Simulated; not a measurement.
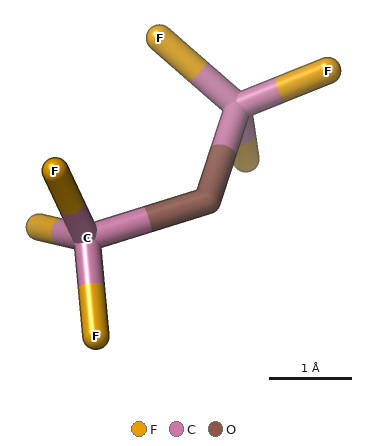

**Figure 1.** The structure (stick view, seen at a tilt). Bond lengths as drawn: C–F 1.28 to 1.29 Å and C–O 1.57 Å.

**Run report: C2F6O (charge +1), single-point calculation**

System: C2F6O, charge +1, multiplicity 2.
Method: CAM-B3LYP/def2-SVP, UKS.

The geometry was optimised with wB97X-V/def2-SVP.

Input file
```yaml
crystal:
  periodic: [false, false, false]
  atoms:
    - {symbol: F, position_ang: [2.090967, -0.282463, -1.143327]}
    - {symbol: C, position_ang: [0.851571, -0.511639, -0.948464]}
    - {symbol: F, position_ang: [0.064441, 0.137282, -1.733014]}
    - {symbol: F, position_ang: [0.545854, -1.752888, -0.793312]}
    - {symbol: O, position_ang: [0.591532, 0.043093, 0.497475]}
    - {symbol: C, position_ang: [-0.832130, 0.513055, 0.964811]}
    - {symbol: F, position_ang: [-0.796052, 0.376670, 2.232365]}
    - {symbol: F, position_ang: [-0.836592, 1.731744, 0.548865]}
    - {symbol: F, position_ang: [-1.679581, -0.254844, 0.374601]}
basis:
  gaussian: {orbitals: def2-SVP}
total_charge: 1
magnetization: {spin_polarized: true, initial_magnetization: 1}
hamiltonian: {xc: {name: CAM-B3LYP}}
```

Hardware: 8 threads of Arm Neoverse V2, 24 GiB of memory available, shared host.

Launched with:
```bash
dft run in.yaml --threads 8 --pin off --max-ram 17400MiB --events-out events.jsonl --progress --plain --runs-dir runs
```

What the program printed
```
Functional definition: CAM-B3LYP
  name "CAM-B3LYP"
  parameter alpha = 0.19
  parameter beta = 0.46
  parameter omega = 0.33/bohr
  parameter ac = 0.81
  exchange = (1 - alpha - beta)*b88_x + beta*b88_x_sr(omega) + alpha*exact_x + beta*exact_x_lr(omega)
  correlation = (1 - ac)*vwn5_c + ac*lyp_c
1201 factors; integrals over basis functions are off by at most 1.2e-3 eV
252 factors; integrals over basis functions are off by at most 1.6e-6 eV
mean field evaluation 1: about -20380.6198 eV, gradient 5.2e1 eV
mean field evaluation 2: about -20376.9867 eV, gradient 6.5e1 eV
mean field evaluation 4: about -20388.6148 eV, gradient 1.9e0 eV
mean field evaluation 8: about -20388.9365 eV, gradient 3.2e-1 eV
mean field evaluation 16: about -20388.9373 eV, gradient 1.0e-3 eV
mean field evaluation 32: about -20388.8443 eV, gradient 2.3e0 eV
mean field -20388.93731586 eV, -749.2796262398 hartree, gradient 3.3e-5 eV, S^2 0.753717; 2 other end points of the search recorded, 0 dependent functions left out
reference -20388.93738430 eV, -749.2796287548 hartree; 37, 36 occupied and 89, 90 virtual orbitals, 1201 factors
Total energy: -20388.93738430 eV, -749.2796287548 hartree
```

Results in brief

```csv
quantity,value
outcome,converged
total energy,−749.279629 hartree
basis functions,126
⟨S²⟩,0.754
SCF solution under orbital rotations,stable
wall time,2.4 s (CPU time 17 s)
peak memory,0.51 GiB
```
